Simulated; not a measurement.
```xyz
5
charge 0, multiplicity 1
O    -2.0894    0.1062   -0.7762
S    -0.5850    0.3729   -0.1023
Zn    1.9831    0.9507    1.2048
H    -2.4169   -0.7287   -0.4251
H    -0.9705    1.0893    0.9742
```

Describe the molecule in this file.

The species is H2OSZn. Judged by distances it falls into 2 fragments: H2OS, Zn. Coordination: 1 O bent; 1 S bent.

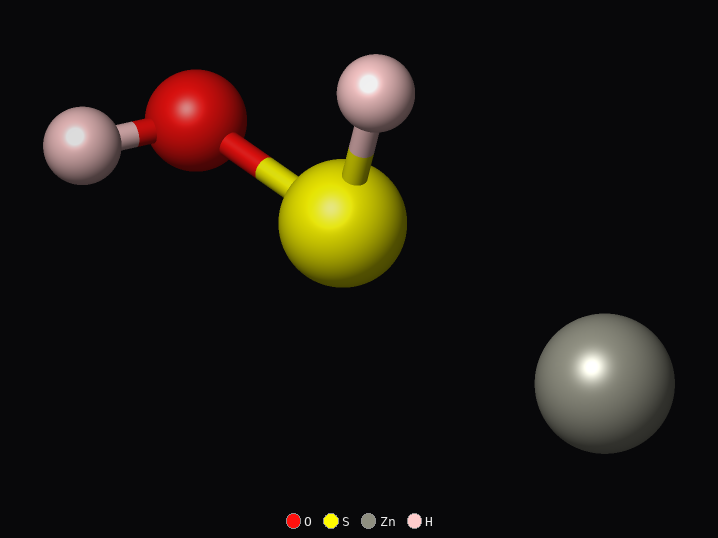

(Drawn from a calculation with the program.)

Cost: the r2SCAN-D4/def2-TZVPP run behind this (5 atoms in its input) took 4.1 s on 2 threads of Arm Neoverse V1. The host was shared with other jobs. The program was a development build.
